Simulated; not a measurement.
# SiC: conductivity and thermopower by direction

SiC, hexagonal, space group P6₃mc (No. 186), with a = 3.076 Å and c = 5.047 Å. The plot compares the c axis with directions perpendicular to it, at 300 K. The bands were computed in Quantum ESPRESSO with PBEsol on 18 × 18 × 8 k-points. The curves assume rigid bands and one relaxation time τ for all carriers.

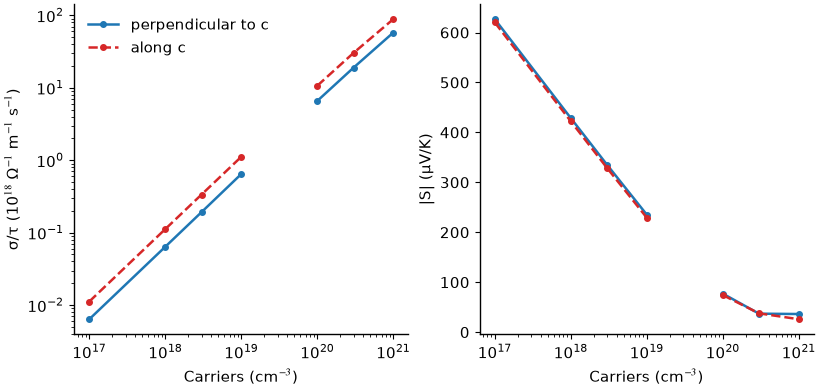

At 10²⁰ electrons per cm³ σ/τ is 1.6 times as large along c as perpendicular to it, while |S| differs by 3 µV/K (77 perpendicular to c, 74 along it). That is typical of a band with unequal masses: the masses set the conductivity in each direction, while the Seebeck coefficient depends mainly on where the Fermi level lies. The ratio is that of σ/τ; a relaxation time that depends on direction would change it. Points that the mesh of k-points doesn't resolve are missing. SiC usually takes another structure.

Wall times in the study that this comes from, which may hold more runs than are used here (Quantum ESPRESSO's pw.x, PBEsol, SiC, 4 atoms, cutoff 45 Ry), all on 4 MPI ranks of Intel Xeon at 2.70GHz, shared host:

| run | k-mesh | dense mesh | runs | wall time |
| --- | --- | --- | --- | --- |
| SCF | 6×6×4 | – | 1 | 4.6 s |
| cell relaxation | 9×9×6 | – | 1 | 24 s |
| SCF | 9×9×6 | – | 1 | 8.8 s |
| states at fixed density | 18×18×8 | 18×18×8 | 1 | 17 s |
| bands at fixed density | – | – | 4 | 3 to 15 s each |

Each time is that of one step. Some steps read the files of earlier runs, which need not all be listed here.

[This study's Quantum ESPRESSO runs used version 7.5.]
